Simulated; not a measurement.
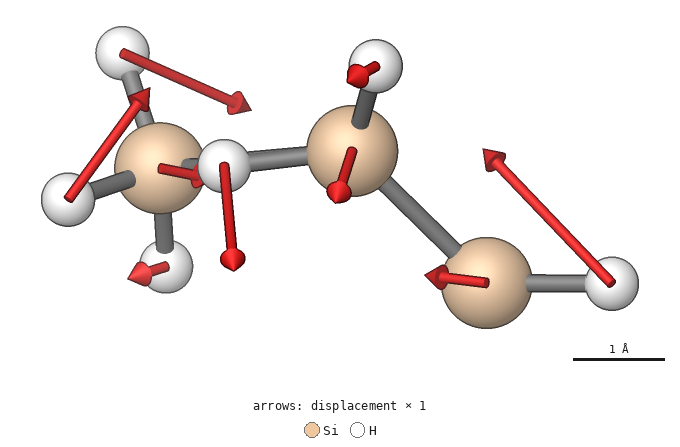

A relaxation of Si$_{3}$H$_{6}$. The starting structure is drawn; red arrows show the displacements, at their true length. The two geometries are superimposed by the best rigid fit.

A ball-and-stick model, seen from a free direction.

Theory: RKS PBE-D4/def2-SVP.

The input:
```yaml
crystal:
  periodic: [false, false, false]
  atoms:
    - {symbol: Si, position_ang: [-1.180569, 1.059092, -1.391471]}
    - {symbol: Si, position_ang: [0.266015, 0.885538, 0.171755]}
    - {symbol: Si, position_ang: [0.782217, -1.213119, 0.995124]}
    - {symbol: H, position_ang: [1.093769, -0.229778, 0.467209]}
    - {symbol: H, position_ang: [-1.578202, 2.337075, -2.024387]}
    - {symbol: H, position_ang: [1.104476, 2.060587, 0.511568]}
    - {symbol: H, position_ang: [2.169560, -1.615674, 0.641630]}
    - {symbol: H, position_ang: [-0.182307, -2.165391, 0.386477]}
    - {symbol: H, position_ang: [0.648435, -1.254572, 2.475749]}
basis:
  gaussian: {orbitals: def2-SVP}
hamiltonian: {xc: pbe, dispersion: d4}
relax: {f_tol: 0.03, max_steps: 250}
```

Command:
```bash
dft run in.yaml --threads 2 --pin off --events-out ev --progress --plain --max-ram 4352MiB
```

Question: Atoms of which element are displaced furthest, and by how much?

Answer: Hydrogen: up to 2.34 Å, against 1.10 Å for silicon.

Question: What did the optimiser do to the structure, and how much energy did it gain?

Answer: H5 moves most after the best rigid fit: 2.34 Å. By element the largest moves are H 2.34 Å, Si 1.10 Å. Among the contacts that change: Si3–H4 1.159 → 3.071 Å, Si1–Si3 3.836 → 2.534 Å, Si2–Si3 2.313 → 2.574 Å, Si1–Si2 2.137 → 2.257 Å. Bonds break: Si3–H4 (1.16 → 3.07 Å). Among the angles between lasting bonds that change: Si3–Si2–H4 23.5° → 93.8°, Si1–Si2–Si3 119.0° → 62.9°, Si2–Si1–H5 124.4° → 85.8°. Over 35 accepted moves (37 points after the start) the energy falls by 5.855 eV. Largest force component: 12 eV/Å at the start, 0.012 eV/Å at the end. The line search rejected the trial steps at points 14, 36 of the run, counted from 0.

Run time: the run behind this (9 atoms in its input) took 39 s of wall time on 2 threads of Intel Xeon Platinum 8488C. The host was shared, and the program was a development build.
